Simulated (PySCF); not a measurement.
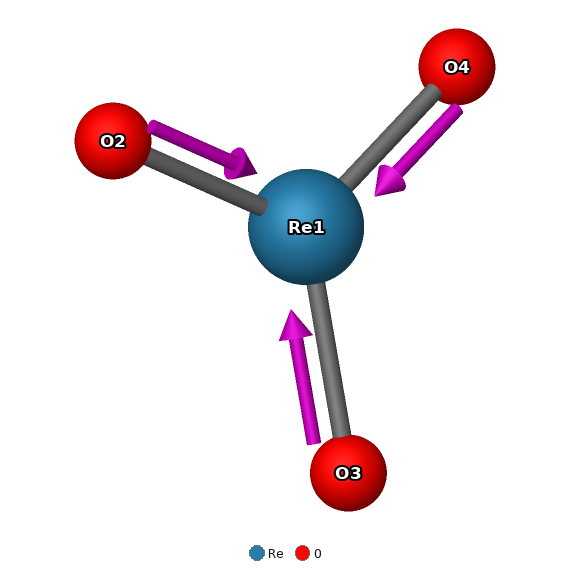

The arrows show one normal mode. State: charge −1, singlet. Harmonic vibrations computed with RKS-based PBE0, Re def2-SVPD with ECP60, O def2-SVPD; scalar-relativistic core potentials; density fitting (PySCF 2.14.0) at a stationary point of the same level. Other spin states may lie lower.

Q: What kind of motion is it?

A: Mostly in-phase stretching of 3 Re–O bonds.

Q: At what wavenumber does it lie?

A: 1000 cm⁻¹, symmetry a1' in D3h, infrared intensity 0.0 km/mol; it is mode 6 of 6 counted from the lowest.

Time and hardware: the PySCF run behind this (4 atoms in its input) took 13 s on 4 threads (processor not recorded).
